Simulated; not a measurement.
# States layer by layer in Ir(331)

The density of states of Ir(331), projected onto the atoms of each layer (PBE, 22 × 10 k-points in the plane). Symbols along the top name the layers, the dashed line is the Fermi level. The brightest or darkest 1 % of values share one colour.

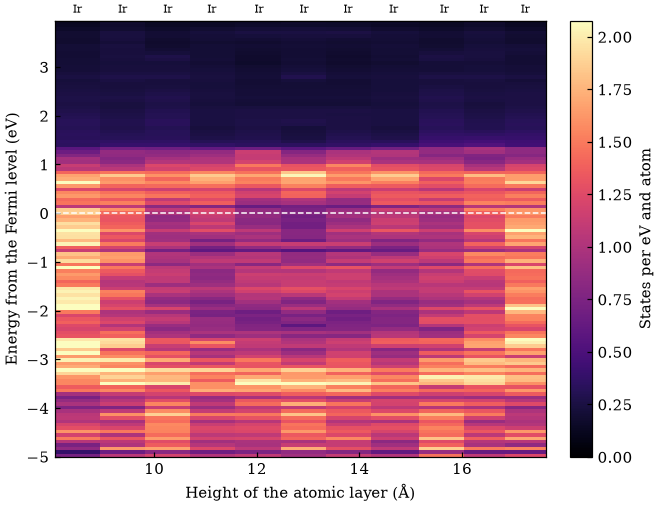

Within 1 eV of the Fermi level the lowest layer holds 1.66 states per eV and atom, the topmost 1.51 and the middle one 1.06. Near the lower face the layers keep the bulk's spacing, near the upper one they are relaxed. Spin–orbit coupling is left out.

Values given without a source come from calculations.

Run time: 4 min on 4 threads of Intel Xeon Platinum 8488C (Sapphire Rapids), shared host (SCF and DOS, PBE, Ir, 11 atoms, k-mesh 22×10×1, cutoff 420 eV).
